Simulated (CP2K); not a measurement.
**MNDOD run of C3H2FO (SMILES O=C/[C]=C/F)**

Aim: the energy difference between two shapes of C3H2FO at MNDOD, from 2 runs. 

The calculation is run with CP2K 2026.2.

3 further runs of the same task are left out: 3 that didn't finish.

## Step 1: Starting point

C3H2FO: 7 atoms, total charge 0, spin state doublet. SMILES: `O=C/[C]=C/F`. The shape is that of a GFN2-xTB optimisation. This is one conformer, not always the lowest.

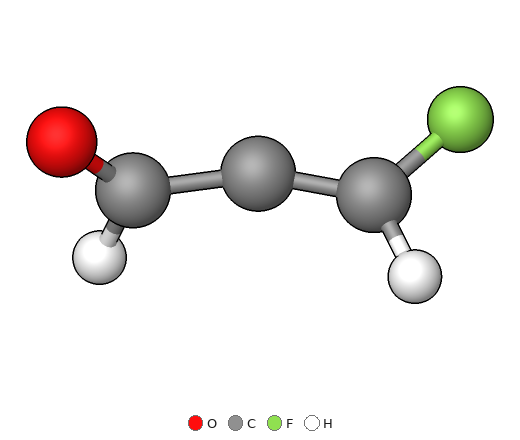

Viewed from a chosen angle; oxygen red, carbon grey, fluorine green, hydrogen white.

## Step 2: Energy and gradient at MNDOD

File molecule.xyz:

```xyz
7

O     -1.775160     0.290780     1.522390
C     -0.821780    -0.297880     1.046580
C     -0.164320    -0.054900    -0.150080
C      0.754570     0.304780    -0.984810
F      0.677940     0.133400    -2.312470
H     -0.367280    -1.158780     1.588840
H      1.696040     0.782590    -0.710460
```

File gas.inp:

```
&GLOBAL
   PROJECT_NAME gas
   RUN_TYPE ENERGY_FORCE
   PRINT_LEVEL MEDIUM
&END GLOBAL

&FORCE_EVAL
   METHOD QS
   &DFT
      MULTIPLICITY 2
      LSD T
      &QS
         METHOD MNDOD
         EPS_DEFAULT 1.0E-10
         &SE
            &COULOMB
               CUTOFF [angstrom] 50
               RC_RANGE [angstrom] 0
            &END COULOMB
            &EXCHANGE
               CUTOFF [angstrom] 50
               RC_RANGE [angstrom] 0
            &END EXCHANGE
         &END SE
      &END QS
      &POISSON
         PERIODIC NONE
         POISSON_SOLVER ANALYTIC
      &END POISSON
      &SCF
         SCF_GUESS ATOMIC
         EPS_SCF 1.0E-06
         MAX_SCF 80
         &DIAGONALIZATION
            ALGORITHM STANDARD
         &END DIAGONALIZATION
         &MIXING
            METHOD DIRECT_P_MIXING
            ALPHA 0.4
         &END MIXING
      &END SCF
      ! extra output
      &PRINT
         &MOMENTS
            PERIODIC F
            REFERENCE COM
            MAX_MOMENT 1
         &END MOMENTS
         &MO ON
            ENERGIES T
            OCCUPATION_NUMBERS T
            NDIGITS 6
            &EACH
               QS_SCF 0
            &END EACH
            ADD_LAST NUMERIC
         &END MO
         &HIRSHFELD OFF
         &END HIRSHFELD
      &END PRINT
   &END DFT
   &SUBSYS
      ! vacuum box
      &CELL
         ABC 19.5 17.9 19.9
         PERIODIC NONE
      &END CELL
      &TOPOLOGY
         COORD_FILE_NAME molecule.xyz
         COORD_FILE_FORMAT XYZ
         &CENTER_COORDINATES
         &END CENTER_COORDINATES
      &END TOPOLOGY
   &END SUBSYS
   ! extra output
   &PRINT
      &FORCES ON
      &END FORCES
   &END PRINT
&END FORCE_EVAL
```

Run with:

```bash
$ OMP_NUM_THREADS=1 cp2k.psmp gas.inp > gas.out
```

The program printed:

```text
CP2K| version string:                                       CP2K version 2026.2
 CP2K| Input file name                                                   gas.inp

 GLOBAL| Basis set file name                                           BASIS_SET
 GLOBAL| Potential file name                                           POTENTIAL
 GLOBAL| Coordinate file name                                       molecule.xyz
 GLOBAL| Method name                                                        CP2K
 GLOBAL| Project name                                                        gas
 GLOBAL| Run type                                                   ENERGY_FORCE
 GLOBAL| FFT library                                                       FFTW3
 GLOBAL| Diagonalization library                                       ScaLAPACK
 GLOBAL| Global print level                                               MEDIUM
 GLOBAL| Total number of message passing processes                             1
 GLOBAL| Number of threads for this process                                    1
 GLOBAL| CPU model name                                                  UNKNOWN

 CELL| Volume [angstrom^3]:                                          6946.095000
 CELL| Vector a [angstrom]:      19.500     0.000     0.000   |a| =    19.500000
 CELL| Vector b [angstrom]:       0.000    17.900     0.000   |b| =    17.900000
 CELL| Vector c [angstrom]:       0.000     0.000    19.900   |c| =    19.900000
 CELL| Angle (b,c), alpha [degree]:                                    90.000000
 CELL| Angle (a,c), beta  [degree]:                                    90.000000
 CELL| Angle (a,b), gamma [degree]:                                    90.000000
 CELL| Numerically orthorhombic:                                             YES
 CELL| Periodicity                                                          NONE

 GENERATE|  Preliminary Number of Bonds generated:                             0
 GENERATE|  Achieved consistency in connectivity generation.

                                   2008 - 2015

 SEMIEMPIRICAL|                             Coulomb Integral cutoff/taper values
 SEMIEMPIRICAL| Cutoff [a.u.]                                             94.486
 SEMIEMPIRICAL| Taper  [a.u.]                                             94.486
 SEMIEMPIRICAL| Range  [a.u.]                                              0.000

 SEMIEMPIRICAL|                            Exchange Integral cutoff/taper values
 SEMIEMPIRICAL| Cutoff [a.u.]                                             94.486
 SEMIEMPIRICAL| Taper  [a.u.]                                             94.486
 SEMIEMPIRICAL| Range  [a.u.]                                              0.000

 ATOMIC KIND INFORMATION

  1. Atomic kind: O                                     Number of atoms:       1

     Orbital Basis Set                                             Oxygen_STO-6G

       Number of orbital shell sets:                                           2
       Number of orbital shells:                                               2
       Number of primitive Cartesian functions:                               12
       Number of Cartesian basis functions:                                    4
       Number of spherical basis functions:                                    4
       Norm type:                                                              2

     AE Potential information for                                         Oxygen
       Gaussian exponent of the core charge distribution:               3.753049
       Electronic configuration (s p d ...):                       2   4   0   0

  2. Atomic kind: C                                     Number of atoms:       3

     Orbital Basis Set                                             Carbon_STO-6G

       Number of orbital shell sets:                                           2
       Number of orbital shells:                                               2
       Number of primitive Cartesian functions:                               12
       Number of Cartesian basis functions:                                    4
       Number of spherical basis functions:                                    4
       Norm type:                                                              2

     AE Potential information for                                         Carbon
       Gaussian exponent of the core charge distribution:               3.373250
       Electronic configuration (s p d ...):                       2   2   0   0

  3. Atomic kind: F                                     Number of atoms:       1

     Orbital Basis Set                                           Fluorine_STO-6G

       Number of orbital shell sets:                                           2
       Number of orbital shells:                                               2
       Number of primitive Cartesian functions:                               12
       Number of Cartesian basis functions:                                    4
       Number of spherical basis functions:                                    4
       Norm type:                                                              2

     AE Potential information for                                       Fluorine
       Gaussian exponent of the core charge distribution:               3.858025
       Electronic configuration (s p d ...):                       2   5   0   0

  4. Atomic kind: H                                     Number of atoms:       2

     Orbital Basis Set                                           Hydrogen_STO-6G

[... 86 lines left out ...]
  Step     Update method      Time    Convergence         Total energy    Change
[... 31 lines left out ...]
  *** SCF run converged in    29 steps ***

  Core-core repulsion energy [eV]:                           1751.23300328539290
  Core Hamiltonian energy [eV]:                             -1977.60037843021428
  Two-electron integral energy [eV]:                        -1969.35140615249816
  Electronic energy [eV]:                                   -2962.27608150646347

  Total energy [eV]:                                        -1211.04307822107057

  Atomic reference energy [eV]:                              1210.01871366310615
  Heat of formation [kcal/mol]:                               -23.62240975783581

 MO| ALPHA EIGENVALUES AND OCCUPATION NUMBERS
 MO|
 MO|  Index      Eigenvalue [a.u.]        Eigenvalue [eV]             Occupation
 MO|      1              -1.732848             -47.153203               1.000000
 MO|      2              -1.616866             -43.997157               1.000000
 MO|      3              -1.291543             -35.144669               1.000000
[... 10 lines of this table left out ...]
 MO|     14              -0.407855             -11.098289               1.000000
 MO| Sum:                                                              14.000000
 MO| E(Fermi):           -0.407855 a.u.        -11.098289 eV

 MO| BETA EIGENVALUES AND OCCUPATION NUMBERS
 MO|
 MO|  Index      Eigenvalue [a.u.]        Eigenvalue [eV]             Occupation
 MO|      1              -1.734963             -47.210744               1.000000
 MO|      2              -1.597609             -43.473140               1.000000
 MO|      3              -1.249621             -34.003918               1.000000
[... 9 lines of this table left out ...]
 MO|     13              -0.403954             -10.992135               1.000000
 MO| Sum:                                                              13.000000
 MO| E(Fermi):           -0.403954 a.u.        -10.992135 eV

 POPULATION ANALYSIS

 # Atom  Element  Kind  Atomic population (alpha,beta)   Net charge  Spin moment
      1     O        1           3.251466     2.996140    -0.247606     0.255326
      2     C        2           1.718222     1.949658     0.332120    -0.231435
      3     C        2           2.799343     1.419296    -0.218639     1.380047
      4     C        2           1.650824     2.137142     0.212033    -0.486318
      5     F        3           3.590347     3.590812    -0.181159    -0.000465
      6     H        4           0.502848     0.482971     0.014181     0.019877
      7     H        4           0.486949     0.423981     0.089070     0.062968
 # Total charge and spin        14.000000    13.000000     0.000000

 SE_DIPOLE| Dipole type                                             non-periodic
 SE_DIPOLE| Moment [a.u.]          -0.91081025       0.19583940      -0.25879508
 SE_DIPOLE| Moment [Debye]         -2.31504852       0.49777406      -0.65779141
 SE_DIPOLE| Derivative [a.u.]       0.00000000       0.00000000       0.00000000

 ENERGY| Total FORCE_EVAL ( QS ) energy [hartree]            -44.505016158129067

 FORCES| Atomic forces [hartree/bohr]
 FORCES|   Atom     x               y               z               |f|
 FORCES|      1 -2.13217822E-02  1.68841345E-02  5.13774840E-03   2.76783101E-02
 FORCES|      2  2.56169323E-03 -2.89855060E-02  2.65415576E-02   3.93849732E-02
 FORCES|      3 -1.65770495E-02  2.45871718E-03  4.35549482E-03   1.73151435E-02
[... 4 lines of this table left out ...]
 FORCES| Sum    -1.66533454E-16 -9.15933995E-16 -5.82867088E-16
 FORCES| Total atomic force                                       1.09836356E-15

 MEMORY| Estimated peak process memory [MiB]                                 138

 -------------------------------------------------------------------------------
 ----                             MULTIGRID INFO                            ----
 -------------------------------------------------------------------------------
 total grid count     :          1806              cutoff [a.u.]            1.00

 -------------------------------------------------------------------------------
 -                                                                             -
 -                                T I M I N G                                  -
 -                                                                             -
 -------------------------------------------------------------------------------
 SUBROUTINE                       CALLS  ASD         SELF TIME        TOTAL TIME
                                MAXIMUM       AVERAGE  MAXIMUM  AVERAGE  MAXIMUM
 CP2K                                 1  1.0    0.002    0.002    0.051    0.051
 qs_forces                            1  2.0    0.000    0.000    0.044    0.044
 qs_energies                          1  3.0    0.000    0.000    0.043    0.043
 scf_env_do_scf                       1  4.0    0.000    0.000    0.042    0.042
 scf_env_do_scf_inner_loop           29  5.0    0.001    0.001    0.042    0.042
 qs_scf_new_mos                      29  6.0    0.000    0.000    0.030    0.030
 calculate_dm_sparse                 58  7.0    0.000    0.000    0.016    0.016
 cp_dbcsr_plus_fm_fm_t               58  8.0    0.000    0.000    0.016    0.016
 dbcsr_multiply_generic              58  9.0    0.001    0.001    0.013    0.013
 rebuild_ks_matrix                   30  6.9    0.000    0.000    0.010    0.010
 build_se_fock_matrix                30  7.9    0.000    0.000    0.010    0.010
 qs_ks_update_qs_env                 29  6.0    0.000    0.000    0.010    0.010
 build_fock_matrix_coulomb           30  8.9    0.002    0.002    0.008    0.008
 make_m2s                           116 10.0    0.000    0.000    0.005    0.005
 qs_diis_b_step                      28  7.0    0.000    0.000    0.005    0.005
 -------------------------------------------------------------------------------

 -------------------------------------------------------------------------------
```

It took 0.24 s on 1 thread of Arm Neoverse V2, shared host.

(Part 1 of 2 ends here.)
